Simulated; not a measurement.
# Molecular dynamics, with input and output: SiN3H6Cl (part 1 of 3)

SiN3H6Cl, computed with RKS B3LYP/def2-mTZVP.

It belongs to a series of runs on one base structure; here: dynamics from the start.

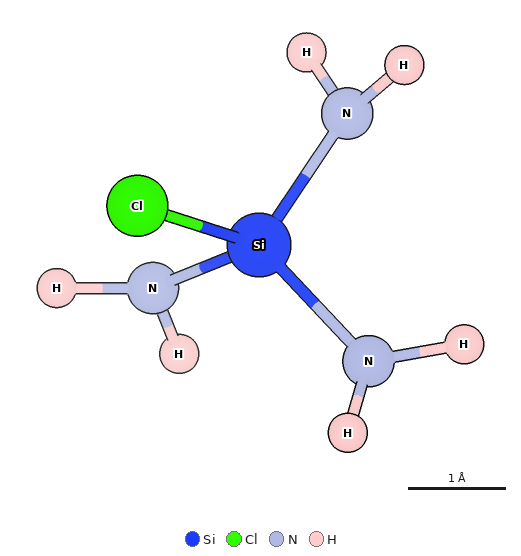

**Figure 1.** The structure as given in the input (ball-and-stick view, seen at a tilt). Bond lengths as drawn: Cl–Si 2.12 Å, H–N 1.01 Å and N–Si 1.71 Å.

## Input file
```yaml
crystal:
  periodic: [false, false, false]
  atoms:
    - { symbol: Si, position_ang: [-0.00771, -0.025893, -0.136333] }
    - { symbol: Cl, position_ang: [-0.013261, -0.19469, 1.977178] }
    - { symbol: "N", position_ang: [1.608886, -0.03674, -0.694408] }
    - { symbol: H, position_ang: [2.341424, -0.560417, -0.238341] }
    - { symbol: H, position_ang: [1.968082, 0.728347, -1.246308] }
    - { symbol: "N", position_ang: [-0.701056, 1.438119, -0.694767] }
    - { symbol: H, position_ang: [-1.700617, 1.45927, -0.845558] }
    - { symbol: H, position_ang: [-0.365331, 2.335178, -0.37028] }
    - { symbol: "N", position_ang: [-0.966807, -1.351956, -0.642998] }
    - { symbol: H, position_ang: [-1.394895, -1.975284, 0.02485] }
    - { symbol: H, position_ang: [-0.762916, -1.815933, -1.517135] }
basis:
  gaussian: { orbitals: def2-mTZVP }
hamiltonian:
  xc: b3lyp
md:
  timestep: 0.5
  n_steps: 150
  ensemble: nvt_nose_hoover
  temperature: 1500.0
  initial_velocities: maxwell_boltzmann
  seed: 973132
```

Machine: 4 threads of Arm Neoverse V1, 24 GiB of memory available, shared host.

Launched with:
```bash
dft run input.yaml --threads 4 --pin off --max-ram 5120MiB --backend cpu --events-out ev --progress --plain --runs-dir out
```

## Log
```
Engine: dft, aarch64-unknown-linux-gnu
Functional definition: B3LYP
  parameter a0 = 0.2
  parameter ax = 0.72
  parameter ac = 0.81
  exchange = (1 - a0 - ax)*slater_x + ax*b88_x + a0*exact_x
  correlation = (1 - ac)*vwn_rpa_c + ac*lyp_c
1138 factors; integrals over basis functions are off by at most 5.7e-4 eV
mean field evaluation 1: about -24955.6687 eV, gradient 1.0e2 eV
mean field evaluation 2: about -24928.8045 eV, gradient 1.4e2 eV
mean field evaluation 4: about -24974.9814 eV, gradient 6.7e0 eV
mean field evaluation 8: about -24975.1027 eV, gradient 7.3e-2 eV
mean field evaluation 16: about -24975.1027 eV, gradient 2.2e-5 eV
mean field -24975.10271771 eV, -917.8180961434 hartree, gradient 2.2e-5 eV, S^2 0.000000; 0 other end points of the search recorded, 0 dependent functions left out
the calculation of the forces begins
reference -24975.10299219 eV, -917.8181062301 hartree; 29, 29 occupied and 90, 90 virtual orbitals, 1138 factors
md step     0: t =     0.00 fs  T =  1500.0 K  F+E_penalty+E_count = -24975.10271771 eV  E_kin = 1.745010 eV  conserved = -24973.35770773 eV  (26 SCF iters)
these checks for a lower state are left out or cut short: starts, cluster_reference, orbital_swaps, neighbouring_geometries, increment
1138 factors; integrals over basis functions are off by at most 5.7e-4 eV
mean field -24975.07747239 eV, -917.8171683948 hartree, gradient 1.3e-5 eV, S^2 0.000000; 0 other end points of the search recorded, 0 dependent functions left out
the calculation of the forces begins
reference -24975.07774743 eV, -917.8171785023 hartree; 29, 29 occupied and 90, 90 virtual orbitals, 1138 factors
md step     1: t =     0.50 fs  T =  1478.6 K  F+E_penalty+E_count = -24975.07747239 eV  E_kin = 1.720072 eV  conserved = -24973.35740078 eV  (30 SCF iters)
[... from here on the SCF iterations and repeated set-up lines of each step are left out, up to the last step ...]
md step     2: t =     1.00 fs  T =  1417.6 K  F+E_penalty+E_count = -24975.00586316 eV  E_kin = 1.649168 eV  conserved = -24973.35669669 eV  (29 SCF iters)
md step     3: t =     1.50 fs  T =  1326.6 K  F+E_penalty+E_count = -24974.89910569 eV  E_kin = 1.543329 eV  conserved = -24973.35578494 eV  (30 SCF iters)
md step     4: t =     2.00 fs  T =  1218.1 K  F+E_penalty+E_count = -24974.77188683 eV  E_kin = 1.417051 eV  conserved = -24973.35485750 eV  (30 SCF iters)
md step     5: t =     2.50 fs  T =  1104.7 K  F+E_penalty+E_count = -24974.63918701 eV  E_kin = 1.285155 eV  conserved = -24973.35407991 eV  (30 SCF iters)
md step     6: t =     3.00 fs  T =   997.2 K  F+E_penalty+E_count = -24974.51353750 eV  E_kin = 1.160052 eV  conserved = -24973.35357209 eV  (30 SCF iters)
md step     7: t =     3.50 fs  T =   902.4 K  F+E_penalty+E_count = -24974.40306699 eV  E_kin = 1.049819 eV  conserved = -24973.35338897 eV  (30 SCF iters)
md step     8: t =     4.00 fs  T =   822.9 K  F+E_penalty+E_count = -24974.31065300 eV  E_kin = 0.957360 eV  conserved = -24973.35350258 eV  (30 SCF iters)
md step     9: t =     4.50 fs  T =   757.3 K  F+E_penalty+E_count = -24974.23444689 eV  E_kin = 0.880948 eV  conserved = -24973.35379260 eV  (29 SCF iters)
md step    10: t =     5.00 fs  T =   701.6 K  F+E_penalty+E_count = -24974.16985966 eV  E_kin = 0.816186 eV  conserved = -24973.35406545 eV  (29 SCF iters)
md step    11: t =     5.50 fs  T =   652.4 K  F+E_penalty+E_count = -24974.11263781 eV  E_kin = 0.759021 eV  conserved = -24973.35412122 eV  (29 SCF iters)
md step    12: t =     6.00 fs  T =   609.2 K  F+E_penalty+E_count = -24974.06193044 eV  E_kin = 0.708693 eV  conserved = -24973.35386640 eV  (30 SCF iters)
md step    13: t =     6.50 fs  T =   575.1 K  F+E_penalty+E_count = -24974.02163685 eV  E_kin = 0.668995 eV  conserved = -24973.35340891 eV  (30 SCF iters)
md step    14: t =     7.00 fs  T =   555.8 K  F+E_penalty+E_count = -24973.99869797 eV  E_kin = 0.646586 eV  conserved = -24973.35303196 eV  (30 SCF iters)
md step    15: t =     7.50 fs  T =   556.1 K  F+E_penalty+E_count = -24973.99882305 eV  E_kin = 0.646894 eV  conserved = -24973.35301826 eV  (30 SCF iters)
md step    16: t =     8.00 fs  T =   576.0 K  F+E_penalty+E_count = -24974.02224074 eV  E_kin = 0.670060 eV  conserved = -24973.35346442 eV  (30 SCF iters)
md step    17: t =     8.50 fs  T =   609.9 K  F+E_penalty+E_count = -24974.06220336 eV  E_kin = 0.709470 eV  conserved = -24973.35424171 eV  (28 SCF iters)
md step    18: t =     9.00 fs  T =   647.7 K  F+E_penalty+E_count = -24974.10688400 eV  E_kin = 0.753553 eV  conserved = -24973.35509938 eV  (30 SCF iters)
md step    19: t =     9.50 fs  T =   678.6 K  F+E_penalty+E_count = -24974.14321275 eV  E_kin = 0.789491 eV  conserved = -24973.35578641 eV  (30 SCF iters)
md step    20: t =    10.00 fs  T =   693.7 K  F+E_penalty+E_count = -24974.16078414 eV  E_kin = 0.807051 eV  conserved = -24973.35612637 eV  (29 SCF iters)
md step    21: t =    10.50 fs  T =   688.8 K  F+E_penalty+E_count = -24974.15461274 eV  E_kin = 0.801305 eV  conserved = -24973.35605345 eV  (30 SCF iters)
md step    22: t =    11.00 fs  T =   665.0 K  F+E_penalty+E_count = -24974.12613931 eV  E_kin = 0.773628 eV  conserved = -24973.35562419 eV  (31 SCF iters)
md step    23: t =    11.50 fs  T =   628.2 K  F+E_penalty+E_count = -24974.08232934 eV  E_kin = 0.730818 eV  conserved = -24973.35499550 eV  (31 SCF iters)
md step    24: t =    12.00 fs  T =   586.9 K  F+E_penalty+E_count = -24974.03322445 eV  E_kin = 0.682710 eV  conserved = -24973.35436836 eV  (31 SCF iters)
md step    25: t =    12.50 fs  T =   549.4 K  F+E_penalty+E_count = -24973.98880422 eV  E_kin = 0.639102 eV  conserved = -24973.35392253 eV  (31 SCF iters)
md step    26: t =    13.00 fs  T =   521.8 K  F+E_penalty+E_count = -24973.95618718 eV  E_kin = 0.607010 eV  conserved = -24973.35376211 eV  (30 SCF iters)
md step    27: t =    13.50 fs  T =   506.4 K  F+E_penalty+E_count = -24973.93802035 eV  E_kin = 0.589089 eV  conserved = -24973.35388681 eV  (31 SCF iters)
md step    28: t =    14.00 fs  T =   501.7 K  F+E_penalty+E_count = -24973.93252905 eV  E_kin = 0.583680 eV  conserved = -24973.35418673 eV  (31 SCF iters)
md step    29: t =    14.50 fs  T =   504.2 K  F+E_penalty+E_count = -24973.93528631 eV  E_kin = 0.586556 eV  conserved = -24973.35446952 eV  (31 SCF iters)
md step    30: t =    15.00 fs  T =   510.5 K  F+E_penalty+E_count = -24973.94223563 eV  E_kin = 0.593871 eV  conserved = -24973.35452944 eV  (31 SCF iters)
md step    31: t =    15.50 fs  T =   520.2 K  F+E_penalty+E_count = -24973.95283528 eV  E_kin = 0.605195 eV  conserved = -24973.35425638 eV  (31 SCF iters)
md step    32: t =    16.00 fs  T =   537.3 K  F+E_penalty+E_count = -24973.97165719 eV  E_kin = 0.625028 eV  conserved = -24973.35372968 eV  (31 SCF iters)
md step    33: t =    16.50 fs  T =   568.6 K  F+E_penalty+E_count = -24974.00707970 eV  E_kin = 0.661495 eV  conserved = -24973.35321250 eV  (31 SCF iters)
md step    34: t =    17.00 fs  T =   621.0 K  F+E_penalty+E_count = -24974.06722276 eV  E_kin = 0.722416 eV  conserved = -24973.35302301 eV  (31 SCF iters)
md step    35: t =    17.50 fs  T =   696.8 K  F+E_penalty+E_count = -24974.15506438 eV  E_kin = 0.810585 eV  conserved = -24973.35337146 eV  (30 SCF iters)
md step    36: t =    18.00 fs  T =   791.4 K  F+E_penalty+E_count = -24974.26519825 eV  E_kin = 0.920614 eV  conserved = -24973.35426321 eV  (27 SCF iters)
md step    37: t =    18.50 fs  T =   893.0 K  F+E_penalty+E_count = -24974.38378170 eV  E_kin = 1.038896 eV  conserved = -24973.35547894 eV  (29 SCF iters)
md step    38: t =    19.00 fs  T =   985.9 K  F+E_penalty+E_count = -24974.49198847 eV  E_kin = 1.146991 eV  conserved = -24973.35663290 eV  (30 SCF iters)
md step    39: t =    19.50 fs  T =  1055.1 K  F+E_penalty+E_count = -24974.57195791 eV  E_kin = 1.227412 eV  conserved = -24973.35733548 eV  (30 SCF iters)
md step    40: t =    20.00 fs  T =  1091.1 K  F+E_penalty+E_count = -24974.61274112 eV  E_kin = 1.269376 eV  conserved = -24973.35738760 eV  (30 SCF iters)
md step    41: t =    20.50 fs  T =  1093.2 K  F+E_penalty+E_count = -24974.61337171 eV  E_kin = 1.271806 eV  conserved = -24973.35686217 eV  (30 SCF iters)
md step    42: t =    21.00 fs  T =  1067.9 K  F+E_penalty+E_count = -24974.58182291 eV  E_kin = 1.242369 eV  conserved = -24973.35602905 eV  (30 SCF iters)
md step    43: t =    21.50 fs  T =  1026.0 K  F+E_penalty+E_count = -24974.53090796 eV  E_kin = 1.193533 eV  conserved = -24973.35520707 eV  (30 SCF iters)
md step    44: t =    22.00 fs  T =   978.0 K  F+E_penalty+E_count = -24974.47331469 eV  E_kin = 1.137724 eV  conserved = -24973.35464660 eV  (30 SCF iters)
md step    45: t =    22.50 fs  T =   931.3 K  F+E_penalty+E_count = -24974.41762287 eV  E_kin = 1.083390 eV  conserved = -24973.35447431 eV  (30 SCF iters)
md step    46: t =    23.00 fs  T =   887.9 K  F+E_penalty+E_count = -24974.36625544 eV  E_kin = 1.032966 eV  conserved = -24973.35468176 eV  (30 SCF iters)
md step    47: t =    23.50 fs  T =   845.0 K  F+E_penalty+E_count = -24974.31561760 eV  E_kin = 0.982994 eV  conserved = -24973.35513430 eV  (30 SCF iters)
md step    48: t =    24.00 fs  T =   796.2 K  F+E_penalty+E_count = -24974.25828752 eV  E_kin = 0.926280 eV  conserved = -24973.35559943 eV  (30 SCF iters)
md step    49: t =    24.50 fs  T =   735.4 K  F+E_penalty+E_count = -24974.18674187 eV  E_kin = 0.855550 eV  conserved = -24973.35581444 eV  (30 SCF iters)
md step    50: t =    25.00 fs  T =   659.7 K  F+E_penalty+E_count = -24974.09751276 eV  E_kin = 0.767507 eV  conserved = -24973.35558834 eV  (30 SCF iters)
md step    51: t =    25.50 fs  T =   572.3 K  F+E_penalty+E_count = -24973.99417982 eV  E_kin = 0.665741 eV  conserved = -24973.35489120 eV  (30 SCF iters)
md step    52: t =    26.00 fs  T =   482.4 K  F+E_penalty+E_count = -24973.88781928 eV  E_kin = 0.561160 eV  conserved = -24973.35387526 eV  (31 SCF iters)
md step    53: t =    26.50 fs  T =   403.7 K  F+E_penalty+E_count = -24973.79454498 eV  E_kin = 0.469585 eV  conserved = -24973.35283595 eV  (31 SCF iters)
md step    54: t =    27.00 fs  T =   349.9 K  F+E_penalty+E_count = -24973.73070496 eV  E_kin = 0.407001 eV  conserved = -24973.35215717 eV  (28 SCF iters)
md step    55: t =    27.50 fs  T =   329.7 K  F+E_penalty+E_count = -24973.70678178 eV  E_kin = 0.383590 eV  conserved = -24973.35218206 eV  (29 SCF iters)
md step    56: t =    28.00 fs  T =   342.8 K  F+E_penalty+E_count = -24973.72222897 eV  E_kin = 0.398798 eV  conserved = -24973.35296965 eV  (30 SCF iters)
md step    57: t =    28.50 fs  T =   378.9 K  F+E_penalty+E_count = -24973.76479538 eV  E_kin = 0.440777 eV  conserved = -24973.35416101 eV  (31 SCF iters)
md step    58: t =    29.00 fs  T =   422.7 K  F+E_penalty+E_count = -24973.81604410 eV  E_kin = 0.491690 eV  conserved = -24973.35518612 eV  (30 SCF iters)
md step    59: t =    29.50 fs  T =   460.7 K  F+E_penalty+E_count = -24973.85997388 eV  E_kin = 0.535945 eV  conserved = -24973.35564090 eV  (30 SCF iters)
md step    60: t =    30.00 fs  T =   486.7 K  F+E_penalty+E_count = -24973.88926115 eV  E_kin = 0.566250 eV  conserved = -24973.35547911 eV  (30 SCF iters)
md step    61: t =    30.50 fs  T =   502.5 K  F+E_penalty+E_count = -24973.90617257 eV  E_kin = 0.584622 eV  conserved = -24973.35493239 eV  (30 SCF iters)
md step    62: t =    31.00 fs  T =   515.0 K  F+E_penalty+E_count = -24973.91915210 eV  E_kin = 0.599174 eV  conserved = -24973.35432100 eV  (30 SCF iters)
md step    63: t =    31.50 fs  T =   532.4 K  F+E_penalty+E_count = -24973.93786351 eV  E_kin = 0.619308 eV  conserved = -24973.35390949 eV  (31 SCF iters)
md step    64: t =    32.00 fs  T =   560.1 K  F+E_penalty+E_count = -24973.96897169 eV  E_kin = 0.651559 eV  conserved = -24973.35384273 eV  (31 SCF iters)
md step    65: t =    32.50 fs  T =   599.3 K  F+E_penalty+E_count = -24974.01376488 eV  E_kin = 0.697223 eV  conserved = -24973.35413677 eV  (31 SCF iters)
md step    66: t =    33.00 fs  T =   646.4 K  F+E_penalty+E_count = -24974.06784234 eV  E_kin = 0.752016 eV  conserved = -24973.35469591 eV  (30 SCF iters)
md step    67: t =    33.50 fs  T =   694.1 K  F+E_penalty+E_count = -24974.12260618 eV  E_kin = 0.807521 eV  conserved = -24973.35535112 eV  (30 SCF iters)
md step    68: t =    34.00 fs  T =   733.9 K  F+E_penalty+E_count = -24974.16793732 eV  E_kin = 0.853797 eV  conserved = -24973.35591709 eV  (30 SCF iters)
md step    69: t =    34.50 fs  T =   758.4 K  F+E_penalty+E_count = -24974.19516680 eV  E_kin = 0.882307 eV  conserved = -24973.35624041 eV  (31 SCF iters)
md step    70: t =    35.00 fs  T =   763.7 K  F+E_penalty+E_count = -24974.19960718 eV  E_kin = 0.888450 eV  conserved = -24973.35619686 eV  (29 SCF iters)
md step    71: t =    35.50 fs  T =   751.0 K  F+E_penalty+E_count = -24974.18261544 eV  E_kin = 0.873668 eV  conserved = -24973.35566267 eV  (29 SCF iters)
md step    72: t =    36.00 fs  T =   728.2 K  F+E_penalty+E_count = -24974.15337906 eV  E_kin = 0.847149 eV  conserved = -24973.35460390 eV  (30 SCF iters)
md step    73: t =    36.50 fs  T =   709.7 K  F+E_penalty+E_count = -24974.12894361 eV  E_kin = 0.825642 eV  conserved = -24973.35331325 eV  (27 SCF iters)
md step    74: t =    37.00 fs  T =   712.2 K  F+E_penalty+E_count = -24974.12928500 eV  E_kin = 0.828476 eV  conserved = -24973.35246260 eV  (29 SCF iters)
md step    75: t =    37.50 fs  T =   746.0 K  F+E_penalty+E_count = -24974.16719037 eV  E_kin = 0.867898 eV  conserved = -24973.35265481 eV  (30 SCF iters)
md step    76: t =    38.00 fs  T =   808.8 K  F+E_penalty+E_count = -24974.23953941 eV  E_kin = 0.940902 eV  conserved = -24973.35384775 eV  (29 SCF iters)
md step    77: t =    38.50 fs  T =   885.3 K  F+E_penalty+E_count = -24974.32803310 eV  E_kin = 1.029930 eV  conserved = -24973.35535184 eV  (29 SCF iters)
md step    78: t =    39.00 fs  T =   956.3 K  F+E_penalty+E_count = -24974.40938559 eV  E_kin = 1.112471 eV  conserved = -24973.35640396 eV  (29 SCF iters)
md step    79: t =    39.50 fs  T =  1007.5 K  F+E_penalty+E_count = -24974.46683775 eV  E_kin = 1.172071 eV  conserved = -24973.35666872 eV  (30 SCF iters)
md step    80: t =    40.00 fs  T =  1034.7 K  F+E_penalty+E_count = -24974.49556204 eV  E_kin = 1.203713 eV  conserved = -24973.35628408 eV  (30 SCF iters)
md step    81: t =    40.50 fs  T =  1042.1 K  F+E_penalty+E_count = -24974.50091498 eV  E_kin = 1.212330 eV  conserved = -24973.35561662 eV  (30 SCF iters)
md step    82: t =    41.00 fs  T =  1038.1 K  F+E_penalty+E_count = -24974.49296453 eV  E_kin = 1.207606 eV  conserved = -24973.35501402 eV  (30 SCF iters)
md step    83: t =    41.50 fs  T =  1030.4 K  F+E_penalty+E_count = -24974.48106156 eV  E_kin = 1.198670 eV  conserved = -24973.35467791 eV  (29 SCF iters)
md step    84: t =    42.00 fs  T =  1023.6 K  F+E_penalty+E_count = -24974.47054621 eV  E_kin = 1.190823 eV  conserved = -24973.35464393 eV  (30 SCF iters)
md step    85: t =    42.50 fs  T =  1018.4 K  F+E_penalty+E_count = -24974.46200554 eV  E_kin = 1.184738 eV  conserved = -24973.35482965 eV  (30 SCF iters)
md step    86: t =    43.00 fs  T =  1012.2 K  F+E_penalty+E_count = -24974.45238546 eV  E_kin = 1.177475 eV  conserved = -24973.35512132 eV  (30 SCF iters)
md step    87: t =    43.50 fs  T =  1000.6 K  F+E_penalty+E_count = -24974.43664951 eV  E_kin = 1.164054 eV  conserved = -24973.35545422 eV  (30 SCF iters)
md step    88: t =    44.00 fs  T =   978.7 K  F+E_penalty+E_count = -24974.40883081 eV  E_kin = 1.138511 eV  conserved = -24973.35580578 eV  (30 SCF iters)
md step    89: t =    44.50 fs  T =   940.9 K  F+E_penalty+E_count = -24974.36262961 eV  E_kin = 1.094613 eV  conserved = -24973.35607245 eV  (29 SCF iters)
md step    90: t =    45.00 fs  T =   883.5 K  F+E_penalty+E_count = -24974.29326901 eV  E_kin = 1.027809 eV  conserved = -24973.35598108 eV  (29 SCF iters)
```

Timing: the B3LYP/def2-mTZVP dynamics run behind this (11 atoms in its input) needed 5.8 min (wall time) on 4 threads of Arm Neoverse V1. The machine was shared, and the program was a development build.
